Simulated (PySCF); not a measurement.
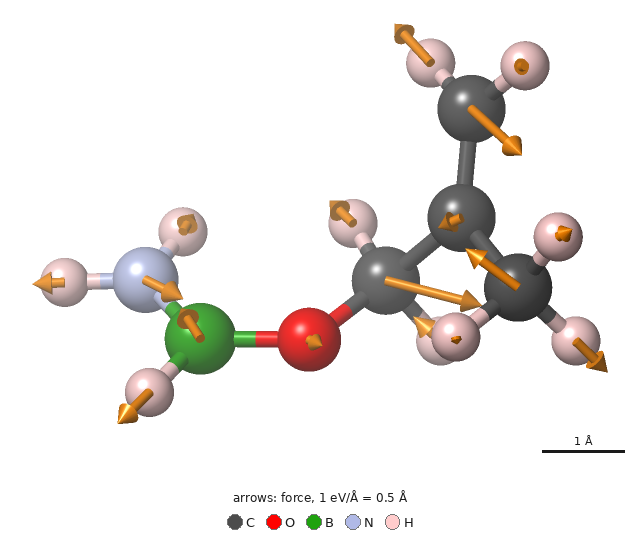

Starting geometry of C$_{4}$H$_{10}$BNO with the computed forces as orange arrows. The picture is a ball-and-stick view, seen at a tilt.

The start comes from GFN2-xTB. Its atoms were then displaced at random by about 0.01 Å.

Theory: PBE0-D3(BJ)/def2-SVP geometry optimisation, gas phase (PySCF). 

**What follows when this structure is relaxed?**

It isn't relaxed: the largest force vector, on a C atom, is 2.51 eV/Å. The final displacements have little in common with the starting forces (cosine between the two patterns 0.02). The energy falls by 24.3 kJ/mol in 13 geometry steps. An H atom moves most after the best rigid fit: 1.02 Å. By element the largest moves are H 1.02 Å, O 0.67 Å, N 0.62 Å, C 0.59 Å, B 0.14 Å. Near-neighbour distances that change, for instance: B–H 1.159 → 1.210 Å, C–H 1.049 → 1.094 Å, C–H 1.069 → 1.103 Å, C–C 1.537 → 1.504 Å. Bond angles that change, for instance: C–O–B 126.0° → 121.7°, O–C–H 115.2° → 111.1°, C–C–H 105.6° → 108.7°. Among other motions, groups turn about C–O by about 50°. Cost: 2.4 min on 1 thread of Intel(R) Xeon(R) Platinum 8259CL CPU @ 2.50GHz (shared host).
